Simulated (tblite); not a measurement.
Run report: C$_{2}$H$_{12}$BO$_{2}$Si$_{2}$ (charge −1), geometry relaxation (part 1 of 3)

System: C$_{2}$H$_{12}$BO$_{2}$Si$_{2}$, charge −1, SMILES CO[BH-](OC)[SiH2][SiH3].
Method: GFN2-xTB geometry optimisation, gas phase (tblite 0.8.0).

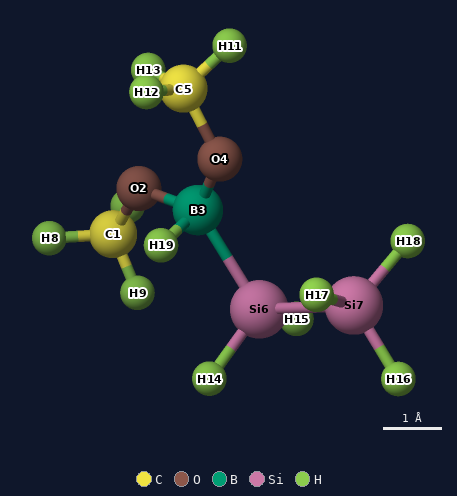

**Figure 1.** The starting structure (ball-and-stick view, seen at a tilt; atoms are numbered from 1 in the order of the input). Bond lengths as drawn: B–H 1.21 Å, B–O 1.36 to 1.39 Å, B–Si 2.03 Å, C–H 1.09 to 1.11 Å, C–O 1.39 to 1.40 Å, H–Si 1.48 to 1.51 Å and Si–Si 2.36 Å.

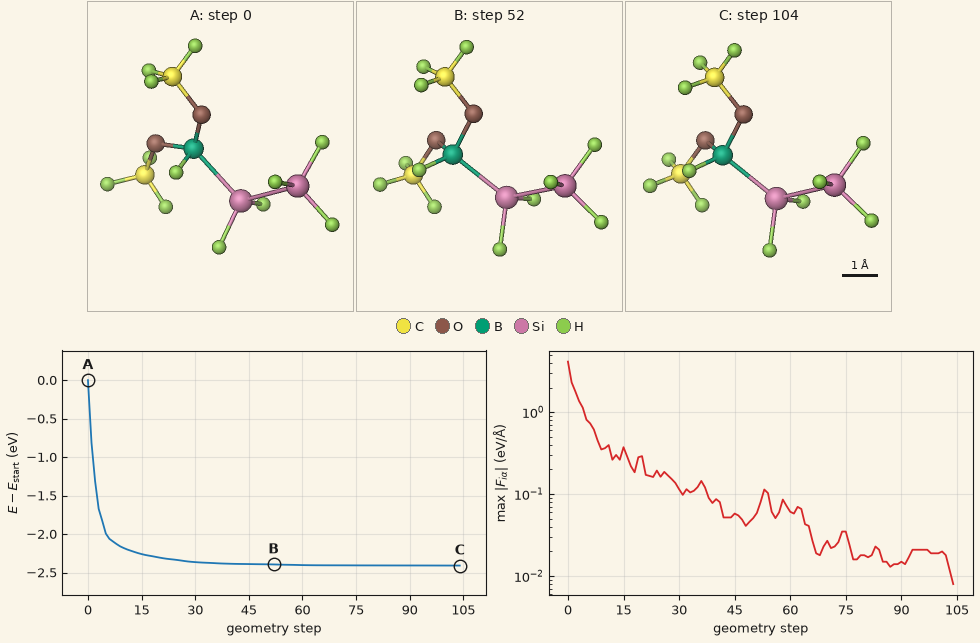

**Figure 2.** Frames of the relaxation (ball-and-stick view, seen at a tilt) above the curves, on which the letters mark them (steps are counted from 0).

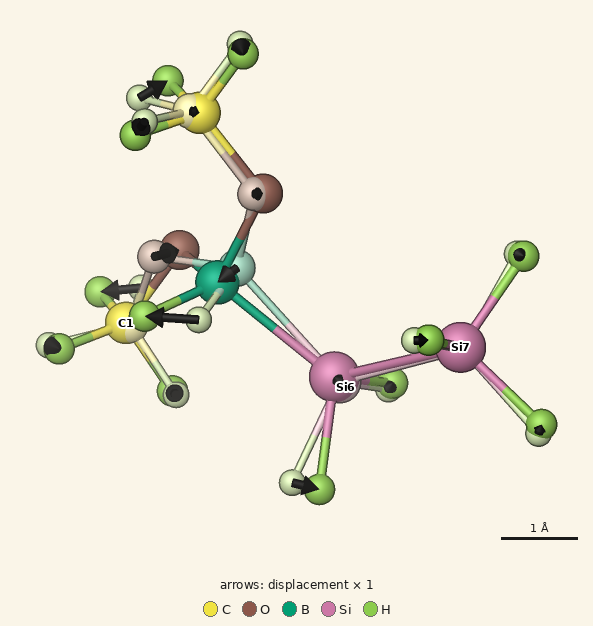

**Figure 3.** Start (faint) and end (solid) with the displacements as black arrows, at true length (ball-and-stick view, seen at a tilt). The two geometries are laid on each other by the best rigid fit. The largest move after the best rigid fit is that of H19, 0.72 Å. By element the largest moves are H 0.72 Å, O 0.52 Å, B 0.35 Å, Si 0.14 Å, C 0.13 Å. Among the contacts that change: O2–B3 1.386 → 1.517 Å, B3–O4 1.358 → 1.486 Å, Si6–Si7 2.355 → 2.302 Å, B3–Si6 2.029 → 1.990 Å. Among the angles that change: Si6–B3–H19 83.6° → 114.2°, O4–B3–H19 89.7° → 111.1°, O4–B3–Si6 116.5° → 102.1°. The energy falls by 2.410 eV in 104 geometry steps. The largest force component goes from 4.1 to 0.008 eV/Å. (Atoms are counted from 1 in the order of the input.)

These pictures come from the run below.

### Input
```
{"job": {"kind": "relax", "xc": "GFN2-xTB", "basis": "xTB"}, "charge": -1, "multiplicity": 1}
C     -2.714200    -0.196300     0.574300
O     -1.643700     0.692800     0.542000
B     -0.335600     0.298000     0.312600
O      0.614000     1.266700     0.250500
C      0.371000     2.623000     0.488600
Si     0.282000    -1.601700    -0.045500
Si     2.601000    -1.529800    -0.451200
H     -3.310300    -0.000800     1.494300
H     -2.409700    -1.254800     0.564900
H     -3.378400    -0.004600    -0.292400
H      0.942200     3.191300    -0.274900
H      0.714200     2.908500     1.481000
H     -0.705100     2.873400     0.402300
H      0.016700    -2.501900     1.122400
H     -0.412200    -2.202700    -1.212400
H      3.159800    -2.903100    -0.630000
H      3.310600    -0.905600     0.721500
H      2.878600    -0.734100    -1.666800
H      0.002600     0.048800     1.452000
```

The first line tells a small driver script what to run in tblite; the rest is the geometry in Å.

Launched with:
```bash
OMP_NUM_THREADS=1 python <driver script> task.json out
```

### Output
```
step      E/eV     max force
  0    -636.13432    5.710
  1    -636.94977    2.496
  2    -637.44674    2.054
  3    -637.80669    1.526
  4    -637.96195    1.505
  5    -638.12811    1.094
  6    -638.19662    0.746
  7    -638.23087    0.635
  8    -638.26404    0.485
  9    -638.29405    0.450
 10    -638.31595    0.381
 11    -638.33522    0.430
 12    -638.35127    0.340
 13    -638.36701    0.318
 14    -638.38185    0.275
 15    -638.39466    0.401
 16    -638.40571    0.362
 17    -638.41454    0.234
 18    -638.42253    0.200
 19    -638.43153    0.288
 20    -638.44044    0.338
 21    -638.44845    0.268
 22    -638.45540    0.180
 23    -638.46089    0.164
 24    -638.46581    0.221
 25    -638.47149    0.236
 26    -638.47807    0.212
 27    -638.48503    0.207
 28    -638.49108    0.156
 29    -638.49551    0.160
 30    -638.49920    0.132
 31    -638.50258    0.131
 32    -638.50520    0.127
 33    -638.50723    0.109
 34    -638.50911    0.117
 35    -638.51137    0.138
 36    -638.51401    0.165
 37    -638.51634    0.128
 38    -638.51803    0.125
 39    -638.51939    0.105
 40    -638.52071    0.099
 41    -638.52188    0.091
 42    -638.52276    0.060
 43    -638.52334    0.064
 44    -638.52388    0.062
 45    -638.52453    0.077
 46    -638.52527    0.069
 47    -638.52600    0.057
 48    -638.52662    0.052
 49    -638.52712    0.049
 50    -638.52762    0.064
 51    -638.52831    0.080
 52    -638.52934    0.091
 53    -638.53073    0.121
 54    -638.53215    0.107
 55    -638.53320    0.061
 56    -638.53394    0.061
 57    -638.53465    0.066
 58    -638.53563    0.093
 59    -638.53683    0.080
 60    -638.53793    0.070
 61    -638.53871    0.058
 62    -638.53928    0.075
 63    -638.53975    0.071
 64    -638.54011    0.047
 65    -638.54026    0.060
 66    -638.54051    0.041
 67    -638.54063    0.021
 68    -638.54075    0.022
 69    -638.54084    0.029
 70    -638.54093    0.034
 71    -638.54103    0.026
 72    -638.54115    0.028
 73    -638.54129    0.031
 74    -638.54148    0.044
 75    -638.54167    0.049
 76    -638.54185    0.033
 77    -638.54196    0.022
 78    -638.54203    0.018
 79    -638.54209    0.023
 80    -638.54216    0.023
 81    -638.54224    0.022
 82    -638.54232    0.022
 83    -638.54242    0.023
 84    -638.54251    0.021
 85    -638.54259    0.016
 86    -638.54264    0.016
 87    -638.54269    0.017
 88    -638.54273    0.019
 89    -638.54278    0.016
 90    -638.54282    0.016
 91    -638.54287    0.017
 92    -638.54293    0.022
 93    -638.54301    0.022
 94    -638.54309    0.022
 95    -638.54316    0.023
 96    -638.54324    0.022
 97    -638.54334    0.025
 98    -638.54348    0.027
 99    -638.54359    0.024
100    -638.54369    0.020
101    -638.54377    0.026
102    -638.54385    0.022
103    -638.54389    0.015
104    -638.54392    0.009
```

### Trajectory as extended XYZ (Å, eV, eV/Å), 26 of the 105 frames kept, from step=0 to step=104
```
19
Properties=species:S:1:pos:R:3:forces:R:3 step=0 energy=-636.13432
C    -2.7142   -0.1963    0.5743    0.1210   0.5770   0.1040
O    -1.6437    0.6928    0.5420   -3.4170   0.7710  -0.9800
B    -0.3356    0.2980    0.3126    0.5520  -3.4390   2.2910
O     0.6140    1.2667    0.2505    2.7330   4.1380  -2.8300
C     0.3710    2.6230    0.4886   -0.2740  -0.4670  -0.8510
Si    0.2820   -1.6017   -0.0455    0.3110   1.3940  -1.0740
Si    2.6010   -1.5298   -0.4512   -1.1460  -0.0060   0.6860
H    -3.3103   -0.0008    1.4943    0.2110  -0.1680  -0.2790
H    -2.4097   -1.2548    0.5649    0.0200   0.2140   0.0020
H    -3.3784   -0.0046   -0.2924    0.0100  -0.1700   0.0520
H     0.9422    3.1913   -0.2749   -0.1690   0.1350   0.2510
H     0.7142    2.9085    1.4810    0.1150   0.0890   0.3480
H    -0.7051    2.8734    0.4023    0.3750  -0.1050   0.0160
H     0.0167   -2.5019    1.1224   -0.0260  -0.1360  -0.3730
H    -0.4122   -2.2027   -1.2124    0.0600  -0.8670  -0.1170
H     3.1598   -2.9031   -0.6300    0.2540   0.3860  -0.0630
H     3.3106   -0.9056    0.7215   -0.0310  -0.3460  -0.6400
H     2.8786   -0.7341   -1.6668    0.2480  -0.2460   0.2000
H     0.0026    0.0488    1.4520    0.0520  -1.7540   3.2570
19
Properties=species:S:1:pos:R:3:forces:R:3 step=4 energy=-637.96195
C    -2.7416   -0.1790    0.5642    0.2190   0.1730  -0.1140
O    -1.7265    0.7461    0.4415    0.8930  -0.5190  -0.0430
B    -0.2689    0.2247    0.5537    0.0270   0.9740   0.1010
O     0.6987    1.3448    0.0373   -1.1360  -0.6880   0.7080
C     0.3847    2.6354    0.4525    0.1720  -0.2290  -0.2130
Si    0.2745   -1.5339   -0.1340   -0.5520  -0.0140   0.2320
Si    2.5253   -1.5316   -0.4203    0.1280  -0.1060  -0.3030
H    -3.3142   -0.0188    1.4923   -0.0470   0.0240   0.0370
H    -2.4052   -1.2283    0.5658    0.0690   0.1260  -0.0340
H    -3.4076   -0.0340   -0.2951   -0.3460  -0.1520  -0.0230
H     0.9288    3.2571   -0.2589    0.0110   0.5890   0.0280
H     0.7123    2.9055    1.4874    0.0260  -0.4020  -0.2960
H    -0.6921    2.8606    0.3981    0.1870  -0.1750  -0.0820
H     0.0240   -2.5037    1.0525    0.1220   0.0410  -0.6320
H    -0.3993   -2.2842   -1.2223    0.0900  -0.2740  -0.1120
H     3.1800   -2.8548   -0.6332    0.0700   0.1920   0.0100
H     3.3116   -0.9380    0.6662    0.0800  -0.0590  -0.0180
H     2.9019   -0.7692   -1.6322    0.1210  -0.1550   0.1350
H    -0.0030   -0.0317    1.7173   -0.1330   0.6550   0.6190
19
Properties=species:S:1:pos:R:3:forces:R:3 step=8 energy=-638.26404
C    -2.7255   -0.1651    0.5523   -0.0550  -0.1080   0.0130
O    -1.6793    0.7117    0.4152   -0.3240   0.1930  -0.0450
B    -0.2678    0.2690    0.6304   -0.1910  -0.2320   0.2430
O     0.6180    1.3045    0.0641    0.3470   0.1620  -0.2210
C     0.3920    2.6242    0.4257   -0.0710  -0.0980   0.0660
Si    0.2279   -1.5037   -0.1285    0.0940   0.0350  -0.0820
Si    2.4992   -1.5414   -0.4337    0.0170   0.0320  -0.0310
H    -3.3036   -0.0105    1.4848    0.1370   0.1080   0.0330
H    -2.3949   -1.2118    0.5593    0.0330  -0.1360  -0.0310
H    -3.4388   -0.0514   -0.2863    0.1020   0.0770   0.0430
H     0.9249    3.3156   -0.2490    0.0010  -0.2840  -0.0250
H     0.7240    2.8457    1.4533    0.0990  -0.0990   0.1150
H    -0.6742    2.8453    0.3826   -0.2160   0.1430  -0.0470
H     0.0384   -2.5134    0.9599   -0.0040  -0.2590  -0.0450
H    -0.3805   -2.3318   -1.2352    0.1180   0.1190   0.0690
H     3.2010   -2.8304   -0.6355    0.0370  -0.0040  -0.0170
H     3.3186   -0.9566    0.6470   -0.0490  -0.0690  -0.0600
H     2.9309   -0.7897   -1.6222    0.0880  -0.0320  -0.0370
H    -0.0269    0.0569    1.8486   -0.1650   0.4530   0.0570
19
Properties=species:S:1:pos:R:3:forces:R:3 step=12 energy=-638.35127
C    -2.7260   -0.1778    0.5528   -0.0340   0.1020   0.0210
O    -1.7032    0.7226    0.4011    0.0960  -0.0630  -0.1220
B    -0.3013    0.2703    0.6789    0.1740   0.2490  -0.1520
O     0.6197    1.2931    0.0613   -0.2450  -0.1170  -0.0770
C     0.3775    2.6042    0.4288    0.0890  -0.0070  -0.0140
Si    0.2278   -1.4869   -0.1153    0.0840  -0.0390   0.2630
Si    2.4965   -1.5409   -0.4516    0.0360  -0.0130  -0.0420
H    -3.2711    0.0121    1.4927   -0.0550  -0.1530   0.1110
H    -2.3856   -1.2287    0.5499   -0.0610   0.1150   0.0220
H    -3.4372   -0.0441   -0.2761   -0.1090  -0.0630  -0.0280
H     0.9244    3.2757   -0.2498    0.0430  -0.0680  -0.0240
H     0.7434    2.7947    1.4556   -0.1660   0.0590   0.0120
H    -0.6938    2.8619    0.3698    0.2060  -0.1060   0.1120
H     0.0464   -2.5768    0.9065    0.0450  -0.1370   0.0210
H    -0.3475   -2.3168   -1.2306    0.0150   0.2070  -0.0520
H     3.2164   -2.8249   -0.6411   -0.0390  -0.0170  -0.0300
H     3.3127   -0.9764    0.6327    0.0130   0.0210   0.0420
H     2.9650   -0.8024   -1.6328    0.0530   0.0010  -0.0630
H    -0.0805    0.2083    1.9002   -0.1460   0.0310   0.0010
19
Properties=species:S:1:pos:R:3:forces:R:3 step=17 energy=-638.41454
C    -2.7376   -0.1670    0.5555   -0.0360  -0.0730  -0.0390
O    -1.7158    0.7180    0.3478   -0.0390  -0.0390  -0.1000
B    -0.3087    0.2959    0.6870   -0.1530  -0.0750   0.1100
O     0.5852    1.2748    0.0324    0.1660  -0.0330   0.0200
C     0.3894    2.5840    0.4255    0.0080  -0.0240  -0.0490
Si    0.2539   -1.4883   -0.0349   -0.0390  -0.0400  -0.0510
Si    2.5092   -1.5389   -0.4711    0.0830   0.0270   0.0080
H    -3.2562   -0.0095    1.5217    0.0230   0.0720  -0.0260
H    -2.3957   -1.2131    0.5486    0.0200  -0.1090  -0.0200
H    -3.4679   -0.0529   -0.2603   -0.1600   0.0080   0.0880
H     0.9489    3.2282   -0.2600    0.0820   0.1420   0.0400
H     0.7219    2.7671    1.4633    0.1370  -0.0490  -0.0180
H    -0.6695    2.8517    0.3882   -0.1350   0.0700  -0.0870
H     0.0690   -2.6714    0.8818    0.0640  -0.0020   0.0350
H    -0.3148   -2.2208   -1.2326    0.0040   0.2190   0.0820
H     3.2161   -2.8323   -0.6572   -0.0480   0.0140  -0.0210
H     3.3134   -0.9843    0.6318    0.0600   0.0190  -0.0280
H     3.0057   -0.8120   -1.6596   -0.0370  -0.0520   0.0850
H    -0.1630    0.3379    1.9249    0.0000  -0.0750  -0.0280
19
Properties=species:S:1:pos:R:3:forces:R:3 step=21 energy=-638.44845
C    -2.7543   -0.1778    0.5472   -0.0330  -0.0600   0.0190
O    -1.7322    0.6940    0.2859   -0.0280  -0.0790  -0.0200
B    -0.3393    0.2877    0.7030    0.1680   0.1720  -0.1190
O     0.5909    1.2588    0.0316   -0.0890  -0.0050   0.0610
C     0.4001    2.5755    0.4108    0.0160  -0.0090   0.0760
Si    0.2691   -1.4900    0.0142    0.0740   0.1030   0.0260
Si    2.5230   -1.5325   -0.4677   -0.0540  -0.0220   0.0740
H    -3.2394   -0.0085    1.5288    0.1070   0.0680   0.0610
H    -2.4044   -1.2234    0.5420   -0.1080  -0.0910  -0.0550
H    -3.5325   -0.0614   -0.2225   -0.0180  -0.0320  -0.0100
H     0.9822    3.2393   -0.2506   -0.1080  -0.1320   0.0550
H     0.7389    2.7399    1.4519    0.0280   0.0280  -0.0150
H    -0.6653    2.8542    0.3755    0.1660   0.0120  -0.1140
H     0.1024   -2.7217    0.8790    0.0300   0.0630  -0.0450
H    -0.3029   -2.1035   -1.2203   -0.0950  -0.0190  -0.0660
H     3.2025   -2.8382   -0.6733   -0.0360   0.0200   0.0260
H     3.3367   -0.9799    0.6266    0.1030   0.0040  -0.0150
H     3.0207   -0.8253   -1.6598   -0.0270   0.0240   0.0130
H    -0.2125    0.3800    1.9306   -0.0960  -0.0460   0.0460
19
Properties=species:S:1:pos:R:3:forces:R:3 step=25 energy=-638.47149
C    -2.7682   -0.1966    0.5453    0.0540   0.0360  -0.0020
O    -1.7451    0.6622    0.2392    0.0680  -0.0350  -0.0770
B    -0.3394    0.3017    0.7000   -0.1630  -0.1450   0.0910
O     0.5871    1.2517    0.0401    0.0510   0.0060  -0.0130
C     0.4119    2.5684    0.4155    0.0360   0.0240  -0.0210
Si    0.2852   -1.4727    0.0384   -0.0780  -0.0250  -0.1120
Si    2.5271   -1.5292   -0.4514    0.0780   0.0470  -0.0270
H    -3.2039    0.0049    1.5443    0.0700  -0.0630   0.0250
H    -2.4371   -1.2508    0.5275   -0.0990  -0.0040   0.0280
H    -3.5747   -0.0741   -0.1970    0.0430  -0.0080   0.0460
H     0.9904    3.2248   -0.2416    0.1550  -0.0040  -0.1290
H     0.7567    2.7313    1.4499   -0.0630   0.0590   0.1040
H    -0.6401    2.8621    0.3454   -0.0870   0.0350   0.0790
H     0.1294   -2.7323    0.8668   -0.0120   0.0860  -0.0540
H    -0.3149   -2.0333   -1.2196    0.0010  -0.0270   0.0520
H     3.1857   -2.8388   -0.6758   -0.0080  -0.0200   0.0470
H     3.3765   -0.9771    0.6188    0.0680  -0.0250  -0.0160
H     3.0202   -0.8291   -1.6521   -0.0370   0.0220   0.0280
H    -0.2635    0.3938    1.9393   -0.0780   0.0390  -0.0500
19
Properties=species:S:1:pos:R:3:forces:R:3 step=29 energy=-638.49551
C    -2.7738   -0.2133    0.5451   -0.0370  -0.0450  -0.0110
O    -1.7487    0.6082    0.1610   -0.0440  -0.0390  -0.0510
B    -0.3720    0.2934    0.7084    0.0650   0.1000  -0.0310
O     0.5833    1.2421    0.0592   -0.0100  -0.0400   0.0900
C     0.4323    2.5665    0.4175   -0.0290  -0.0080  -0.0390
Si    0.2956   -1.4526    0.0484    0.0640  -0.0120  -0.0170
Si    2.5447   -1.5152   -0.4351   -0.0050  -0.0050  -0.0160
H    -3.1338    0.0055    1.5700    0.0280  -0.0220  -0.0090
H    -2.5025   -1.2848    0.5175    0.1090  -0.0100   0.0630
H    -3.6146   -0.0871   -0.1514   -0.0650   0.1280   0.0350
H     1.0367    3.1908   -0.2572    0.0430  -0.0300   0.1010
H     0.7582    2.7348    1.4648   -0.0470   0.0680  -0.1370
H    -0.6173    2.8805    0.3296    0.0280   0.0430   0.0570
H     0.1583   -2.7301    0.8336   -0.0610  -0.0400   0.0180
H    -0.3294   -1.9565   -1.2117    0.0220  -0.0920  -0.0370
H     3.1637   -2.8455   -0.6654   -0.0090   0.0290   0.0360
H     3.4453   -0.9818    0.6050    0.0050  -0.0280  -0.0140
H     3.0153   -0.8234   -1.6437    0.0180   0.0380  -0.0370
H    -0.3578    0.4357    1.9376   -0.0750  -0.0340  -0.0010
19
Properties=species:S:1:pos:R:3:forces:R:3 step=33 energy=-638.50723
C    -2.7782   -0.2256    0.5438    0.0270   0.0350   0.0090
O    -1.7541    0.5796    0.1210    0.0100   0.0190  -0.0200
B    -0.3802    0.2965    0.7058   -0.0440  -0.0790  -0.0220
O     0.5838    1.2363    0.0824    0.0030   0.0490  -0.0260
C     0.4360    2.5667    0.4141    0.0130   0.0220   0.0460
Si    0.3052   -1.4471    0.0440   -0.0390  -0.0170   0.0410
Si    2.5529   -1.5078   -0.4333    0.0000   0.0180  -0.0260
H    -3.0980    0.0010    1.5795    0.0180   0.0150   0.0190
H    -2.5118   -1.3001    0.5244    0.0080   0.0340  -0.0420
H    -3.6379   -0.0693   -0.1242   -0.0200  -0.0280   0.0620
H     1.0658    3.1716   -0.2510   -0.0190   0.0250  -0.0190
H     0.7505    2.7550    1.4549    0.0450   0.0330   0.0940
H    -0.6072    2.8981    0.3311   -0.0040   0.0100  -0.1050
H     0.1547   -2.7292    0.8228   -0.0310  -0.0290   0.0150
H    -0.3304   -1.9537   -1.2145    0.0680  -0.0530  -0.0040
H     3.1541   -2.8441   -0.6519    0.0180  -0.0050  -0.0150
H     3.4751   -0.9896    0.5965   -0.0230   0.0010  -0.0070
H     3.0144   -0.8122   -1.6457    0.0270  -0.0030  -0.0080
H    -0.4113    0.4410    1.9334   -0.0550  -0.0460   0.0070
19
Properties=species:S:1:pos:R:3:forces:R:3 step=37 energy=-638.51634
C    -2.7752   -0.2251    0.5462   -0.0110   0.0000   0.0210
O    -1.7556    0.5652    0.0906   -0.0090   0.0850  -0.0320
B    -0.3916    0.2849    0.6928   -0.0070   0.1210   0.0410
O     0.5851    1.2446    0.1014   -0.0100  -0.0650   0.0750
C     0.4408    2.5783    0.4246    0.0040   0.0050  -0.0330
Si    0.3034   -1.4527    0.0415    0.0190  -0.0560  -0.0620
Si    2.5550   -1.4994   -0.4372   -0.0050  -0.0410   0.0030
H    -3.0647    0.0023    1.5899    0.0680   0.0290   0.0630
H    -2.5120   -1.3000    0.5191   -0.0520   0.0050  -0.0410
H    -3.6582   -0.0595   -0.0862   -0.0110  -0.0440  -0.0180
H     1.0798    3.1685   -0.2459    0.0190   0.0300   0.0010
H     0.7527    2.7885    1.4671   -0.0750  -0.0440  -0.0390
H    -0.5979    2.9159    0.3036    0.0150   0.0030   0.0340
H     0.1355   -2.7281    0.8264    0.0140  -0.0230   0.0300
H    -0.3112   -1.9870   -1.2200    0.0600  -0.0100   0.0200
H     3.1520   -2.8417   -0.6443    0.0030   0.0240  -0.0490
H     3.4882   -0.9940    0.5885   -0.0330   0.0330   0.0060
H     3.0185   -0.8014   -1.6497    0.0100  -0.0350   0.0190
H    -0.4612    0.4079    1.9246    0.0000  -0.0150  -0.0380
```

The GFN2-xTB geometry optimisation behind this (19 atoms in its input) needed 1.8 s on one thread of Arm Neoverse V1. The host was shared with other jobs, which can slow a run.
